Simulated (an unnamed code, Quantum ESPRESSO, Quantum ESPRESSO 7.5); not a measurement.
# honeycomb GaP, layer by layer

What does each added layer of honeycomb GaP bring in screening, and what does it do to the gap?

Program: Quantum ESPRESSO 7.5. Level of theory: plane-wave DFT, LDA, GBRV ultrasoft pseudopotentials (geometry by the unnamed code with PAW datasets; geometry under PBE and PBE-D3(BJ)). Results are calculated unless marked as measured.

### 1. The starting structure

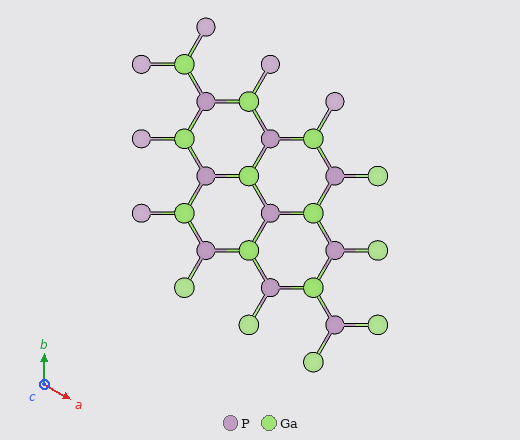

The starting structure, seen from above (phosphorus pink, gallium green). 3×3×1 cells are drawn. Some periodic images of atoms are drawn too.

The cell holds 2 atoms: 1 P and 1 Ga. Cell: a = 3.900 Å, b = 3.900 Å, c = 17.400 Å, α = 90.0°, β = 90.0°, γ = 120.0°. It derives from GaP. Vacuum lies along c.

This sheet is a model structure: its symmetry is held, and its stability is not tested here.

### 2. Relaxation with the unnamed code, 1 layer

The geometry comes first, from a plane-wave PAW code, so that the later runs on this slab share one structure.

File input.yaml:

```yaml
crystal:
  lattice:
    - [3.9, 0.0, 0.0]
    - [-1.95, 3.3774990748, 0.0]
    - [0.0, 0.0, 17.4]
  atoms:
    - { symbol: P, position: [0.6666666667, 0.3333333333, 0.4885057471] }
    - { symbol: Ga, position: [0.3333333333, 0.6666666667, 0.5114942529] }
kpoints:
  mp_grid: { grid: [6, 6, 1] }
hamiltonian:
  xc: pbe
scf:
  occupations: { method: fermi_dirac, width: 0.05 }
  convergence: { dr2_threshold: 1.0e-08 }
efield:
  axis: 3
  dipole_correction: true
  ramp_position: 0.97
  ramp_width: 0.04
relax:
  f_tol: 0.01
  cell: { fix: [c, alpha, beta] }
output:
  write_potential: true
  write_density: true
  volumetric_format: npy
```

Command:

```sh
dft run input.yaml --threads 2 --pin off --max-ram 4096MiB --backend cpu --events-out ev --progress --plain --runs-dir out
```

Numbers of over 12 decimals in the logs are rounded to 6 here.

The log of the run:

```text
Warning: relax.cell: scf.convergence.dr2_threshold = 1e-8 eV is looser than the 2e-10 eV advised for a relaxation that steers and ends on the stress (1e-10 eV for each atom of the cell: 2). What an SCF threshold leaves in a stress goes as its square root, and in the free energy as the threshold itself, and one threshold admits the most on a small cell: [figures from the program's tests cut] Set scf.convergence.dr2_threshold to 2e-10 eV or tighter. The threshold is an SCF's pass mark: one that does not reach it within its budget of iterations ends unconverged, or closes short of it on a stop that the run arms, and scf.convergence.dr2_threshold's page says what that costs each kind of run
Engine: dft, aarch64-unknown-linux-gnu
Pseudopotentials: kind: paw
Pseudopotential: P, paw, valence charge 5, recommended cutoff 420 eV (normal), P.paw
Pseudopotential: Ga, paw, valence charge 13, recommended cutoff 420 eV (normal), Ga.paw
Functional definition: PBE
  parameter kappa = 0.804
  parameter beta = 0.066725
  exchange = pbe_x(kappa = kappa, mu = beta*pi^2/3)
  correlation = pbe_c(beta = beta)
Crystal: 2 atoms, lattice volume = 229.197 Å³
Basis set: ecut = 420 eV, 4523 PW (Γ), exchange–correlation on 54×54×240 points (8 copies of the dense FFT grid, shifted against one another)
Bands: 13, of which v1, the nominal top of the filled ones, is band 9 counted from 1 (8 counted from 0)
Symmetry: 6 space group operations
Space group: P3m1 (ITA 156), of the structure as read, at distance tolerance 6.1e-5 Å
k-points: 7 of 36 (time reversal used)
Non-local potential: P, projectors of the file, l = 0: 2, l = 1: 2, l = 2: 2
Non-local potential: Ga, projectors of the file, l = 0: 2, l = 1: 2, l = 2: 3, l = 3: 1
PAW form: soft (Blöchl's): semilocal exchange-correlation on the pseudo side does not see the compensation charge
PAW one-centre angular grid: P, 110 points (default); XC on 64 Gauss nodes
PAW one-centre angular grid: Ga, 590 points (default); XC on 64 Gauss nodes
Initial density: superposition of atomic densities (neutral atoms: chi_scale 0, normalization atom), corrected by the library's trained network
Initial wavefunctions: pseudopotential atomic-orbital guess
Functional: x = pbe(κ = 0.804, μ = 0.219515), c = pbe(β = 0.066725)
SCF iter   1: F=—  HF=-4538.680914 eV  |F-HF|=—  |Δ(HF+E_count)|=         —  Δρ=1.53e-3  dr2=8.77e-3  ethr=1.77e-3  p=0.061 e·Å  D=4.81e-2 V/Å  ΔV_dip=-0.84 eV  dr2_dipole=1.45e-4  V_vac-E_F(+/−)=3.96/4.80 eV  ⟨swp⟩=7.4  Hψ=668  notcnv=0
efield: sawtooth ramp at fractional position 0.9700 (set: `efield.ramp_position`, or a place that a band, a saddle search or an elastic batch's reference lends), width 0.0400; the density the first Hamiltonian is built on has a dipole p = 0.061 e·Å; the dipole correction subtracts the counter field D = 4.81e-2 V/Å, which shifts the + side's vacuum level by -0.84 eV against the − side's; the planar-averaged density in the ramp window peaks in size at 1.7e-5 e/Å³
preconditioner: auto → none  [insulator: Δε(μ)=1.603 eV  Ē_g=14.649 eV  σ=0.050 eV  W_gap=1.00  n_scr=8 (ndim 8)  ℏωp=10.4 eV  f_vac=0.732  D(μ)=0.00/eV (n_scr^D=0)  ε∞_Penn≈1.5]
SCF iter   2: F=—  HF=-4538.679969 eV  |F-HF|=—  |Δ(HF+E_count)|=   9.45e-4  Δρ=7.46e-4  dr2=3.69e-3  ethr=4.87e-5  p=0.051 e·Å  D=4.05e-2 V/Å  ΔV_dip=-0.70 eV  dr2_dipole=4.57e-4  V_vac-E_F(+/−)=4.10/4.81 eV  ⟨swp⟩=3.1  Hψ=252  notcnv=0
SCF iter   3: F=—  HF=-4538.679892 eV  |F-HF|=—  |Δ(HF+E_count)|=   7.70e-5  Δρ=4.16e-4  dr2=1.62e-3  ethr=2.05e-5  p=0.064 e·Å  D=5.05e-2 V/Å  ΔV_dip=-0.88 eV  dr2_dipole=2.57e-4  V_vac-E_F(+/−)=4.02/4.90 eV  ⟨swp⟩=3.4  Hψ=185  notcnv=0
SCF iter   4: F=—  HF=-4538.679840 eV  |F-HF|=—  |Δ(HF+E_count)|=   5.21e-5  Δρ=1.89e-4  dr2=1.22e-4  ethr=9.01e-6  p=0.059 e·Å  D=4.66e-2 V/Å  ΔV_dip=-0.81 eV  dr2_dipole=3.27e-6  V_vac-E_F(+/−)=4.07/4.88 eV  ⟨swp⟩=2.3  Hψ=128  notcnv=0
SCF iter   5: F=—  HF=-4538.679923 eV  |F-HF|=—  |Δ(HF+E_count)|=   8.37e-5  Δρ=7.32e-5  dr2=1.62e-5  ethr=6.79e-7  p=0.059 e·Å  D=4.64e-2 V/Å  ΔV_dip=-0.81 eV  dr2_dipole=7.74e-7  V_vac-E_F(+/−)=4.09/4.89 eV  ⟨swp⟩=2.3  Hψ=176  notcnv=0
SCF iter   6: F=—  HF=-4538.679965 eV  |F-HF|=—  |Δ(HF+E_count)|=   4.13e-5  Δρ=1.51e-5  dr2=4.70e-7  ethr=8.99e-8  p=0.058 e·Å  D=4.62e-2 V/Å  ΔV_dip=-0.80 eV  dr2_dipole=1.89e-9  V_vac-E_F(+/−)=4.09/4.90 eV  ⟨swp⟩=2.0  Hψ=136  notcnv=0
SCF iter   7: F=—  HF=-4538.679966 eV  |F-HF|=—  |Δ(HF+E_count)|=   1.30e-6  Δρ=3.99e-6  dr2=3.22e-8  ethr=2.61e-9  p=0.058 e·Å  D=4.62e-2 V/Å  ΔV_dip=-0.80 eV  dr2_dipole=3.79e-10  V_vac-E_F(+/−)=4.09/4.90 eV  ⟨swp⟩=3.6  Hψ=186  notcnv=0
SCF iter   8: F=-4538.679966 eV  HF=-4538.679966 eV  |F-HF|=2.50e-8  |Δ(HF+E_count)|=   1.50e-9  Δρ=1.29e-6  dr2=2.34e-9  ethr=5.56e-11  p=0.058 e·Å  D=4.62e-2 V/Å  ΔV_dip=-0.80 eV  dr2_dipole=5.24e-12  V_vac-E_F(+/−)=4.09/4.90 eV  ⟨swp⟩=9.3  Hψ=548  notcnv=0
SCF 1 converged in 8 iterations: F = -4538.679966 eV  dr2 = 2.34e-9
  greatest PAW one-centre occupation: 0.995 electrons in one spin orbital (limit 2), on the Ga atom at site 1 (counted from 0), in its partial waves of l = 2
relax step   1: F+E_penalty+E_count = -4538.67996609 eV  Δ(F+E_penalty+E_count) = +0.000e0 eV  max|allowed force component| = 2.486e-2 eV/Å  Δτ_max = 0.0000 Å  P = -0.050 GPa  Ω = 229.197 Å³  fix = [c, alpha, beta]  reactions: c -0.007 GPa  (8 SCF iters, accepted)
Crystal: 2 atoms, lattice volume = 228.944 Å³
Initial density: handed on by an earlier stage of this run
Initial wavefunctions: those handed on with the density
iter 1 solved again at ethr=5.95e-8 eV; its pass at ethr=3.10e-3 eV (dr2=1.07e-5 eV) is discarded
SCF iter   1: F=—  HF=-4538.680124 eV  |F-HF|=—  |Δ(HF+E_count)|=         —  Δρ=7.06e-5  dr2=1.22e-5  ethr=5.95e-8  p=0.058 e·Å  D=4.62e-2 V/Å  ΔV_dip=-0.80 eV  dr2_dipole=2.55e-7  V_vac-E_F(+/−)=4.09/4.90 eV  ⟨swp⟩=3.1  Hψ=656  notcnv=0
efield: sawtooth ramp at fractional position 0.9700 (set: `efield.ramp_position`, or a place that a band, a saddle search or an elastic batch's reference lends), width 0.0400; the density the first Hamiltonian is built on has a dipole p = 0.058 e·Å; the dipole correction subtracts the counter field D = 4.62e-2 V/Å, which shifts the + side's vacuum level by -0.80 eV against the − side's; the planar-averaged density in the ramp window peaks in size at 4.6e-6 e/Å³
preconditioner: auto → none  [insulator: Δε(μ)=1.655 eV  Ē_g=14.636 eV  σ=0.050 eV  W_gap=1.00  n_scr=8 (ndim 8)  ℏωp=10.4 eV  f_vac=0.730  D(μ)=0.00/eV (n_scr^D=0)  ε∞_Penn≈1.5]
[...]
SCF iter   1: F=—  HF=-4538.680254 eV  |F-HF|=—  |Δ(HF+E_count)|=         —  Δρ=1.66e-4  dr2=4.89e-5  ethr=2.59e-7  p=0.058 e·Å  D=4.59e-2 V/Å  ΔV_dip=-0.80 eV  dr2_dipole=4.42e-6  V_vac-E_F(+/−)=4.09/4.89 eV  ⟨swp⟩=4.0  Hψ=679  notcnv=0
efield: sawtooth ramp at fractional position 0.9700 (set: `efield.ramp_position`, or a place that a band, a saddle search or an elastic batch's reference lends), width 0.0400; the density the first Hamiltonian is built on has a dipole p = 0.058 e·Å; the dipole correction subtracts the counter field D = 4.59e-2 V/Å, which shifts the + side's vacuum level by -0.80 eV against the − side's; the planar-averaged density in the ramp window peaks in size at 4.7e-6 e/Å³
preconditioner: auto → none  [insulator: Δε(μ)=1.649 eV  Ē_g=14.647 eV  σ=0.050 eV  W_gap=1.00  n_scr=8 (ndim 8)  ℏωp=10.4 eV  f_vac=0.731  D(μ)=0.00/eV (n_scr^D=0)  ε∞_Penn≈1.5]
SCF iter   2: F=—  HF=-4538.680251 eV  |F-HF|=—  |Δ(HF+E_count)|=   2.70e-6  Δρ=7.99e-5  dr2=1.66e-5  ethr=2.59e-7  p=0.056 e·Å  D=4.45e-2 V/Å  ΔV_dip=-0.77 eV  dr2_dipole=1.89e-6  V_vac-E_F(+/−)=4.11/4.88 eV  ⟨swp⟩=2.4  Hψ=131  notcnv=0
SCF iter   3: F=—  HF=-4538.680248 eV  |F-HF|=—  |Δ(HF+E_count)|=   3.18e-6  Δρ=4.66e-5  dr2=8.07e-6  ethr=9.21e-8  p=0.057 e·Å  D=4.52e-2 V/Å  ΔV_dip=-0.79 eV  dr2_dipole=1.51e-6  V_vac-E_F(+/−)=4.10/4.89 eV  ⟨swp⟩=2.7  Hψ=141  notcnv=0
SCF iter   4: F=—  HF=-4538.680256 eV  |F-HF|=—  |Δ(HF+E_count)|=   7.93e-6  Δρ=2.23e-5  dr2=5.69e-7  ethr=4.48e-8  p=0.057 e·Å  D=4.49e-2 V/Å  ΔV_dip=-0.78 eV  dr2_dipole=3.22e-8  V_vac-E_F(+/−)=4.10/4.88 eV  ⟨swp⟩=2.0  Hψ=108  notcnv=0
SCF iter   5: F=—  HF=-4538.680256 eV  |F-HF|=—  |Δ(HF+E_count)|=   3.43e-8  Δρ=6.80e-6  dr2=5.66e-8  ethr=3.16e-9  p=0.057 e·Å  D=4.48e-2 V/Å  ΔV_dip=-0.78 eV  dr2_dipole=3.70e-9  V_vac-E_F(+/−)=4.10/4.88 eV  ⟨swp⟩=3.0  Hψ=157  notcnv=0
SCF iter   6: F=-4538.680256 eV  HF=-4538.680256 eV  |F-HF|=1.58e-9  |Δ(HF+E_count)|=   2.61e-8  Δρ=1.36e-6  dr2=2.24e-9  ethr=5.56e-11  p=0.057 e·Å  D=4.48e-2 V/Å  ΔV_dip=-0.78 eV  dr2_dipole=6.93e-12  V_vac-E_F(+/−)=4.10/4.88 eV  ⟨swp⟩=8.4  Hψ=665  notcnv=0
SCF 3 converged in 6 iterations: F = -4538.680256 eV  dr2 = 2.24e-9
relax step   3: F+E_penalty+E_count = -4538.68025604 eV  Δ(F+E_penalty+E_count) = -1.210e-4 eV  max|allowed force component| = 1.169e-3 eV/Å  Δτ_max = 0.0052 Å  P = +0.001 GPa  Ω = 228.778 Å³  energy of the carried Pulay correction = +1.768e-5 eV  fix = [c, alpha, beta]  reactions: c -0.000 GPa  (6 SCF iters, accepted)
Initial wavefunctions: pseudopotential atomic-orbital guess (no wavefunctions were taken with the density)
iter 1 solved again at ethr=8.31e-7 eV; its pass at ethr=3.10e-3 eV (dr2=1.50e-4 eV) is discarded
SCF iter   1: F=—  HF=-4538.680231 eV  |F-HF|=—  |Δ(HF+E_count)|=         —  Δρ=1.97e-6  dr2=4.95e-9  ethr=8.31e-7  p=0.057 e·Å  D=4.48e-2 V/Å  ΔV_dip=-0.78 eV  dr2_dipole=1.64e-11  V_vac-E_F(+/−)=4.10/4.88 eV  ⟨swp⟩=3.6  Hψ=929  notcnv=0
efield: sawtooth ramp at fractional position 0.9700 (set: `efield.ramp_position`, or a place that a band, a saddle search or an elastic batch's reference lends), width 0.0400; the density the first Hamiltonian is built on has a dipole p = 0.057 e·Å; the dipole correction subtracts the counter field D = 4.48e-2 V/Å, which shifts the + side's vacuum level by -0.78 eV against the − side's; the planar-averaged density in the ramp window peaks in size at 4.7e-6 e/Å³
eigensolver tolerance schedule: the retry pair's looser diagonalisation over-reported the residual by 30223.96 of it (diagonalisation noise at an unbounded share of the residual, at the tolerance the schedule requests for it); recorded, not acted on — ethr = c·dr2/N_el stays at c = 1.0e-1
preconditioner: auto → none  [insulator: Δε(μ)=1.648 eV  Ē_g=14.651 eV  σ=0.050 eV  W_gap=1.00  n_scr=8 (ndim 8)  ℏωp=10.4 eV  f_vac=0.730  D(μ)=0.00/eV (n_scr^D=0)  ε∞_Penn≈1.5]
SCF iter   2: F=—  HF=-4538.680240 eV  |F-HF|=—  |Δ(HF+E_count)|=   9.05e-6  Δρ=1.13e-6  dr2=2.20e-9  ethr=2.75e-11  p=0.057 e·Å  D=4.48e-2 V/Å  ΔV_dip=-0.78 eV  dr2_dipole=1.31e-11  V_vac-E_F(+/−)=4.10/4.88 eV  ⟨swp⟩=14.4  Hψ=785  notcnv=0
SCF iter   3: F=-4538.680240 eV  HF=-4538.680240 eV  |F-HF|=3.61e-10  |Δ(HF+E_count)|=  3.84e-10  Δρ=5.71e-7  dr2=3.66e-10  ethr=1.22e-11  p=0.057 e·Å  D=4.48e-2 V/Å  ΔV_dip=-0.78 eV  dr2_dipole=6.93e-13  V_vac-E_F(+/−)=4.10/4.88 eV  ⟨swp⟩=6.0  Hψ=517  notcnv=0
SCF 4 converged in 3 iterations: F = -4538.680240 eV  dr2 = 3.66e-10
relax step   4: F+E_penalty+E_count = -4538.68024038 eV  Δ(F+E_penalty+E_count) = +1.566e-5 eV  max|allowed force component| = 1.177e-3 eV/Å  Δτ_max = 0.0000 Å  P = +0.001 GPa  Ω = 228.778 Å³  fix = [c, alpha, beta]  reactions: c -0.000 GPa  stress off target by 9.11e-4 GPa on what of the cell is left free  SCF on the basis re-selected at this cell (its energy is not comparable with the rows above)  (3 SCF iters)
basis re-selected at this cell: Δ(F+E_penalty+E_count) = +1.566e-5 eV, ΔP = -0.000 GPa vs the last step (what re-selecting the basis moved, of the pressure what is left beyond the Pulay correction that the steps carried, after the strain that the cell walked since its last selection, with what the two solves' SCF thresholds leave and, on support functions, any second-order correction that the steps lacked; it is no m [...]
SCF converged after 3 iterations
Free energy (F): -4538.680240 eV
Harris-Foulkes:  -4538.680240 eV  (|F-HF|=3.61e-10)
Internal energy: -4538.680240 eV  (E = F + TS)
E sigma→0 (E₀):  -4538.680240 eV
Fermi energy:    -2.366922 eV
Dipole field:    D = 0.044805 V/Å  (p = 0.056647 e·Å, saw-weighted, corrected)
Work function:   Φ+ = 4.1041 eV   Φ− = 4.8837 eV
Levels:          The Fermi level and band energies are counted from a zero that moves with the ramp; work functions are not
--- Per-component energies (eV) ---
  E_band       = -236.913742
  E_kinetic    = 183.953047
  E_local      = -7301.229552  (includes V_loc(G=0)·N_el)
  E_nonlocal   = 458.023839
  E_hartree    = 3478.385138
  E_xc         = -129.410457
  E_vxc        = -117.011108  (∫ρ·V_xc dr)
  E_paw        = -2557.306166  (= ΣΔE_a)
  E_vpaw       = -417.213342  (= ΣTr[D̂ρ^β])
  E_aug_tail   = -0.000111  (compensation charges beyond the density's cutoff)
  E_efield     = 0.001269  (sawtooth field / dipole correction)
  E_vefield    = -0.206977  (∫n·V_field dr)
  E_ewald      = 1328.902753
  E_smearing   = -0.000000  (= −TS)
  E_closure    = 0.000000  (closes the sum)
  Σ components = -4538.680240   (vs F -4538.680240, Δ=0.00e0)
--- Forces (eV/Å), atoms counted from 1 ---
  atom   1  P     -0.00000000    -0.00000000     0.00118533
  atom   2  Ga     0.00000000     0.00000000    -0.00116810
  max |Σ_I F_I| component: 1.72e-5 eV/Å
--- Stress (GPa, compression-positive) ---
        0.000911       0.000000      -0.000000
        0.000000       0.000911       0.000000
       -0.000000       0.000000      -0.000321
  P = ⅓ Tr σ = 0.0005 GPa (0.005 kbar)
--- Band table (eV; the first three rows and the last of 7) ---
  k-point 0: bands = [... 5 lower, -14.2064, -5.4795, -3.6746, -3.6746, -1.5602, 0.5861, 1.6278, 1.6278]
  k-point 1: bands = [... 5 lower, -13.9259, -5.8784, -4.9607, -4.1424, -0.4010, 0.7678, 1.8906, 2.3646]
  k-point 2: bands = [... 5 lower, -13.1574, -8.1630, -4.8375, -4.2763, -0.7348, 0.2056, 2.4124, 3.4061]
  k-point 6: bands = [... 5 lower, -12.1711, -9.3916, -6.7925, -3.2083, -1.0227, 2.5405, 2.9434, 4.4435]
--- Relaxed structure (3 steps of the walk, 3 accepted, 1 SCFs on fresh bases) ---
  F+E_penalty+E_count = -4538.68024038 eV   max|allowed force component| = 1.177e-3 eV/Å   (the final SCF, on the basis selected at the relaxed cell)
  cell:  # Å, volume = 228.7778 Å³
    - [3.896431, 0, 0]
    - [-1.948216, 3.374409, 0]
    - [0, 0, 17.4]
  atoms:
    - { symbol: P, position: [0.666667, 0.333333, 0.488907] }
    - { symbol: Ga, position: [0.333333, 0.666667, 0.511093] }
```

Wall time 4.7 s (2 threads of Arm Neoverse V1, shared host); peak memory 0.39 GiB; 8.8 s of CPU time.

Step by step:

```tsv
step	energy less that of the first step (eV)	largest force component (eV/Å)	pressure (GPa)	volume (Å³)
1	0.0000	0.0249	-0.05	229.20
2	-0.0002	0.0172	-0.03	228.94
3	-0.0003	0.0012	0.00	228.78
4*	-0.0003	0.0012	0.00	228.78
```

Relaxation steps marked * repeat the geometry before them on a plane-wave basis chosen anew for their cell, so energy and pressure can jump there.

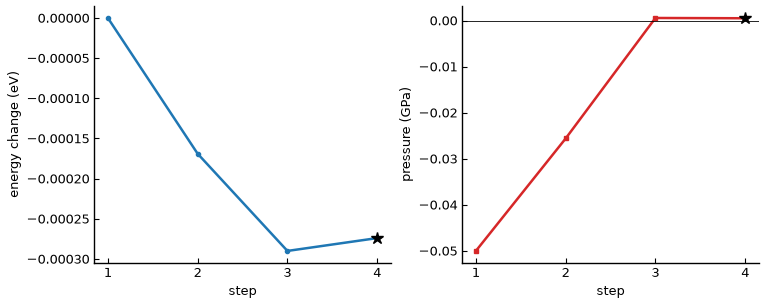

Energy and pressure along the relaxation. Stars mark steps on a basis chosen anew.

```tsv
cell as run	before	after	change
a (Å)	3.900	3.896	-0.1 %
b (Å)	3.900	3.896	-0.1 %
```

The relaxed structure:

```xyz
2
Lattice="3.8964 0.0000 0.0000 -1.9482 3.3744 0.0000 0.0000 0.0000 17.4000" Properties=species:S:1:pos:R:3
P     1.9482    1.1248    8.5070
Ga    0.0000    2.2496    8.8930
```

Numbers from this step:

* free energy: -4538.6802 eV
* Fermi energy: -2.367 eV
* gap by band count: 1.648 eV
* symmetry operations: 6
* dipole along the normal: 0.05665 e·Å
* vacuum level at the upper face over a Fermi level inside the gap: 4.104 eV
* vacuum level at the lower face over a Fermi level inside the gap: 4.884 eV

[end of part 1 of 8]

[Logs are printed without paths, hosts, clocks, repeated set-up lines and the standing remarks that a program may print on its own settings, such as how far it seeks lower states.]

[Hosts, paths, dates, database ids (printed as entryN), source tags and the programs' standing remarks are cut or masked in the printed files.]

[Maps of the electrostatic potential energy from the unnamed code leave out the sawtooth potential of an applied field or a dipole correction, so their vacuum need not be flat; planar profiles and work functions include it.]
